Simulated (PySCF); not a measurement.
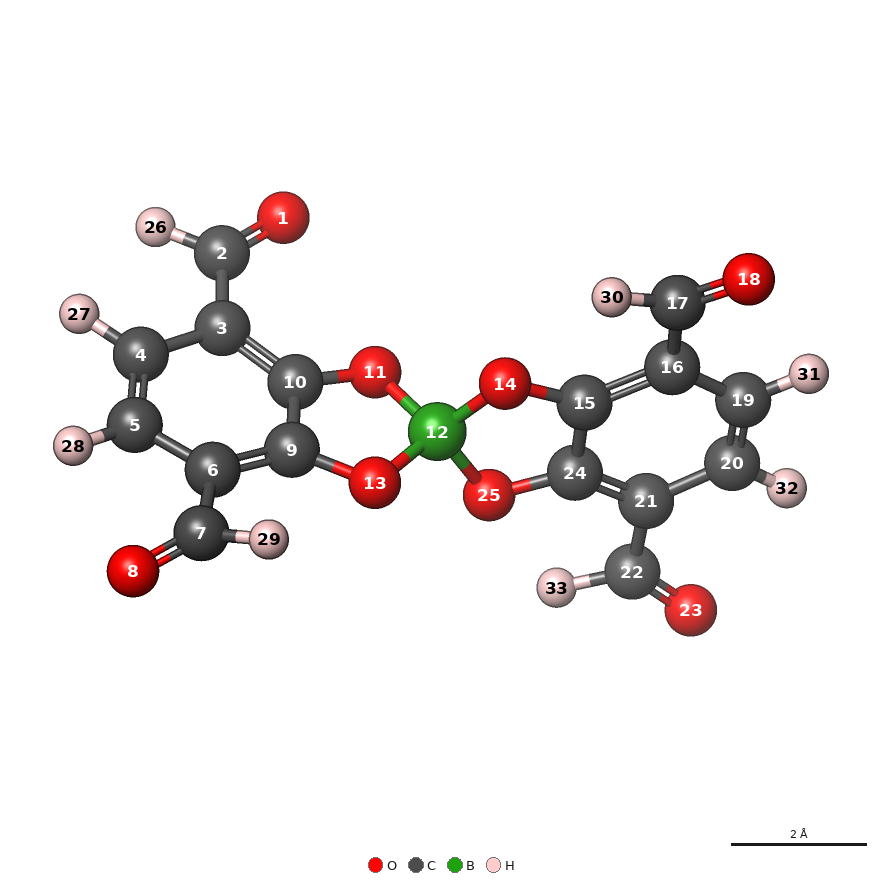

Atoms carry their numbers in the input. The species has charge −1 and is a spin singlet. Geometry: a frame of a GFN2-xTB molecular-dynamics simulation, not a minimum.

> Describe the coordination of atom 19.

C19 has 3 neighbours (C16 at 1.40, C20 at 1.36, H31 at 1.07 Å); the arrangement is trigonal planar.

> How are the neighbours of atom 7 arranged?

C7 has 3 neighbours (C6 at 1.48, O8 at 1.20, H29 at 1.14 Å); the arrangement is trigonal planar.

> What is the geometry at C15?

C15 has 3 neighbours (O14 at 1.34, C16 at 1.44, C24 at 1.43 Å); the arrangement is trigonal planar.

> What is the geometry at O11?

O11 has 2 neighbours (C10 at 1.29, B12 at 1.51 Å); the arrangement is bent.

> Which bond is the longest?

B12–O25, 1.541 Å.

> What is the dihedral angle C5–C6–C7–O8?

26° in size, that is syn (eclipsed).

The calculation behind this (33 atoms in its input) took 46 s of wall time on one thread of Arm Neoverse V1, with a peak memory of 0.63 GiB. The host was shared, so the time is rough.
